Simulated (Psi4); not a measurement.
# BrHZn (SMILES [ZnH][Br]), step by step

Wanted: a geometry optimisation (HF-3c/MINIX), then the harmonic vibrations of BrHZn. 

The calculation is run with Psi4 1.11.

## Step 1: Starting point

The species is BrHZn (3 atoms), typed as a singlet with charge 0. SMILES: `[ZnH][Br]`. The start is not the relaxed shape. The run starts from this shape.

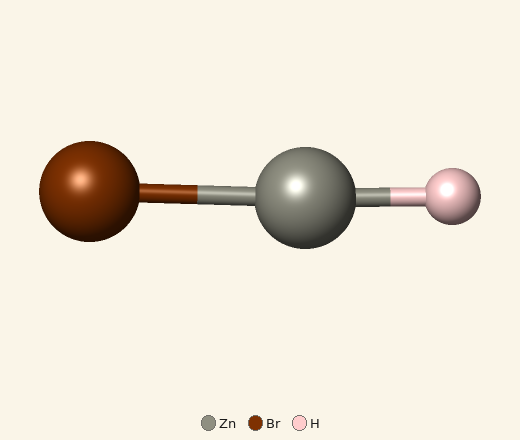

Viewed from a chosen angle; zinc grey, bromine brown, hydrogen pink.

## Step 2: A geometry optimisation at HF-3c/MINIX (density fitting) (run 1)

Input file calc.dat:

```
memory 1600 mb

molecule {
  0 1
  Zn    -0.181318    -0.072687    -0.121490
  Br     1.668941     0.688343     0.954802
  H     -1.419468    -0.655025    -0.847457
  units angstrom
  symmetry c1
}

set {
  geom_maxiter 60
}

opt('hf-3c')
print_variables()
```

On the command line:

```sh
psi4 calc.dat calc.out -n 1
```

calc.out:

```text
Psi4 1.11 release

gradient() will perform analytic gradient computation.

   => Loading Basis Set <=

    Name: MINIX
    Role: ORBITAL
    Keyword: BASIS

   => HF3C: Empirical Dispersion <=

        s6 =       1.000000
        s8 =       0.877700
        a1 =       0.417100
        a2 =       2.914900

         ---------------------------------------------------------
                                   SCF
                              RHF Reference
                        1 Threads,   1525 MiB Core
         ---------------------------------------------------------

  ==> Geometry <==

    Molecular point group: c1
    Full point group: Cs

    Geometry (in Angstrom), charge = 0, multiplicity = 1:

[... 95 lines left out ...]
   @DF-RHF iter   3: -4350.21444991614680   -7.82088e-01   3.67233e-03 ADIIS/DIIS
[... 63 lines left out ...]
 Dipole Z            :         -0.0000000            0.0000000           -0.0000000
[... 235 lines left out ...]
    Final Occupation by Irrep:
[... 196 lines left out ...]
   @DF-RHF iter   4: -4350.22709378427044   -1.90721e-08   8.83193e-07 DIIS
[... 187 lines left out ...]
                           Total Energy        Delta E     RMS |[F,P]|
[... 29 lines left out ...]
    Total Energy =                      -4350.2270983631860872
[... 188 lines left out ...]
   @DF-RHF iter   9: -4350.22709892401053   -3.81988e-11   2.66153e-08 DIIS
[... 181 lines left out ...]
  "SCF TOTAL ENERGY"                  =>   -4350.227098924011
[... 2 lines left out ...]
  Array Variable Map:
  ----------------------------------------------------------------------------
  "-D GRADIENT"                       =>       0.000000146996 ... -0.003189101171 3 by 3
  "CURRENT DIPOLE"                    =>      -0.000032116843 ... 1.759152467969 1 by 3
  "CURRENT GRADIENT"                  =>      -0.000002254669 ... 0.000005002589 3 by 3
  "DISPERSION CORRECTION GRADIENT"    =>      -0.000000002251 ... 0.000270972236 3 by 3
  "HF TOTAL GRADIENT"                 =>      -0.000002254669 ... 0.000005002589 3 by 3
  "HF3C DISPERSION CORRECTION GRADIENT" =>      -0.000000002251 ... 0.000270972236 3 by 3
  "SCF DIPOLE"                        =>      -0.000032116843 ... 1.759152467969 1 by 3
  "SCF TOTAL ENERGIES"                =>   -4350.639438529937 ... -4350.227098924011 1 by 11
  "SCF TOTAL GRADIENT"                =>      -0.000002254669 ... 0.000005002589 3 by 3

    Psi4 run time: 0:00:10.63

[set-up sections that repeat, and orbital energies of the middle runs, are left out above]
```

The script printed:

```text
Optimizer: Optimization complete!
```

Wall time 12 s (1 thread of Intel Xeon Platinum 8375C at 2.90GHz (Ice Lake), shared host); peak memory 0.26 GiB.

Steps, from the record of the run:

```
step  energy from the first frame kept (eV)  largest force (eV/Å)
   0                                 0.0000                1.0165
   1                                -0.0547                0.2401
   2                                -0.0560                0.0326
   3                                -0.0562                0.0144
   4                                -0.0562                0.0003
```

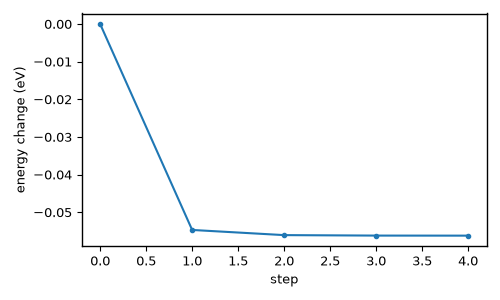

Energy along the run.

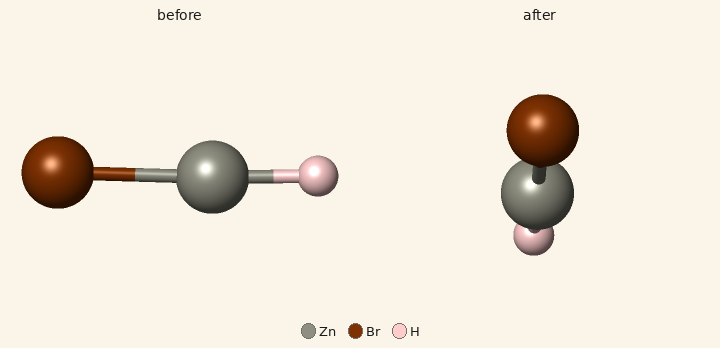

Before and after, at one scale.

After the run. Bond lengths: Zn1–Br2 2.217 Å, Zn1–H3 1.490 Å. Angles: Br2–Zn1–H3 180.0°.

## Step 3: Vibrational wavenumbers at HF-3c/MINIX (density fitting) (run 2)

Input file input.inp:

```
memory 1.6 GB

molecule {
  0 1
  Zn     0.000000     0.000000    -0.242440
  Br     0.000000     0.000000     1.974401
  H      0.000000     0.000000    -1.731961
}

set globals {
  reference                  rks
  t                          600.0
  rotational_symmetry_number 1
}

result, w = freq("hf-3c", return_wfn=True)
```

On the command line:

```sh
psi4 input.inp input.out -n 1
```

input.out:

```text
Psi4 1.11 release

gradient() will perform analytic gradient computation.

   => Loading Basis Set <=

    Name: MINIX
    Role: ORBITAL
    Keyword: BASIS

   => HF3C: Empirical Dispersion <=

        s6 =       1.000000
        s8 =       0.877700
        a1 =       0.417100
        a2 =       2.914900

         ---------------------------------------------------------
                                   SCF
                              RKS Reference
                        1 Threads,   1525 MiB Core
         ---------------------------------------------------------

  ==> Geometry <==

    Molecular point group: c2v
    Full point group: C_inf_v

    Geometry (in Angstrom), charge = 0, multiplicity = 1:

[... 97 lines left out ...]
   @DF-RKS iter   2: -4349.41362205454243   -3.94301e-01   6.14337e-02 DIIS/ADIIS
[... 6 lines left out ...]
   @DF-RKS iter   9: -4350.22709892545481   -8.57654e-10   1.79499e-07 DIIS
[... 38 lines left out ...]
    One-Electron Energy =               -6598.6566046637008185
[... 208 lines left out ...]
   @DF-RKS iter SAD: -4340.93321571991419   -4.34093e+03   0.00000e+00
[... 6 lines left out ...]
   @DF-RKS iter   7: -4350.22709887898600   -1.76091e-06   7.04228e-06 DIIS
[... 35 lines left out ...]
  @DF-RKS Final Energy: -4350.22709892549301
[... 23 lines left out ...]
 Dipole Z            :          4.8117110           -6.5708663           -1.7591553
[... 53 lines left out ...]
   => Auxiliary Basis Set <=

  Basis Set: (MINIX AUX)
    Blend: DEF2-UNIVERSAL-JKFIT
    Number of shells: 124
    Number of basis functions: 548
    Number of Cartesian functions: 768
    Spherical Harmonics?: true
    Max angular momentum: 6

RuntimeError: Engine::lmax_exceeded -- angular momentum limit exceeded

Printing out the relevant lines from the Psithon --> Python processed input file:
    """)
    core.IO.set_default_namespace("")
    core.set_global_option("REFERENCE", "rks")
    core.set_global_option("T", 600.0)
    core.set_global_option("ROTATIONAL_SYMMETRY_NUMBER", 1)
--> result, w = freq("hf-3c", return_wfn=True)

!-----------------------------------------------------------!
!                                                           !
!  Engine::lmax_exceeded -- angular momentum limit exceeded !
!                                                           !
!-----------------------------------------------------------!

    Psi4 run time: 0:00:05.51
```

Wall time 7.5 s (1 thread of Intel Xeon Platinum 8375C at 2.90GHz (Ice Lake), shared host); peak memory 0.29 GiB.

The program stopped with an error.

## Step 4: Outcome

| quantity | value |
| --- | --- |
| run 1, HF-3c/MINIX: total energy at the end | -4350.22710 Eh |
| run 1, HF-3c/MINIX: dipole moment | 4.47 D |
| run 1, HF-3c/MINIX: HOMO energy | -10.32 eV |
| run 1, HF-3c/MINIX: LUMO energy | 3.30 eV |
| run 1, HF-3c/MINIX: HOMO–LUMO gap | 13.63 eV |
| run 2, HF-3c/MINIX | no result (crashed) |

In words: The optimisation (run 1, HF-3c/MINIX) took 5 steps and changed the energy by -0.056 eV. 1 of the 2 runs gave no usable result.
